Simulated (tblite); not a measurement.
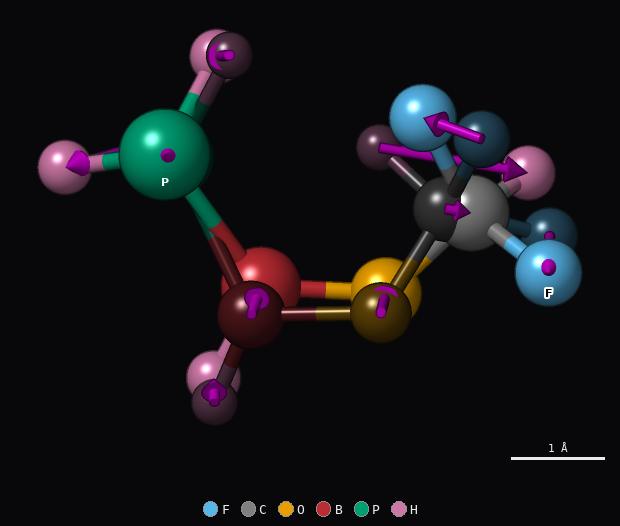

A relaxation of CH4BF2OP. The starting structure is drawn faded, the final one solid; purple arrows show the displacements, at their true length. The two geometries are superimposed by the best rigid fit.

The picture is a ball-and-stick view, seen at a tilt.

Computed with tblite 0.8.0, GFN2-xTB geometry optimisation, gas phase. 

What happened in the run?

Over 111 geometry steps the energy falls by 37.3 kcal/mol. The atom that moves furthest after the best rigid fit is an H atom (1.69 Å). Largest moves by element: H 1.69 Å, F 1.58 Å, O 0.95 Å, P 0.64 Å, B 0.59 Å, C 0.29 Å. Among the contacts that change: B–O 1.451 → 1.346 Å, H–P 1.465 → 1.381 Å, H–P 1.432 → 1.380 Å, C–F 1.386 → 1.349 Å. Among the angles between lasting bonds that change: H–P–H 113.5° → 94.7°, C–O–B 114.9° → 130.2°, B–P–H 113.6° → 99.5°. Among other motions, groups turn about C–O by about 110°. The run took 0.49 s on 1 thread of Arm Neoverse V1, on a shared host.
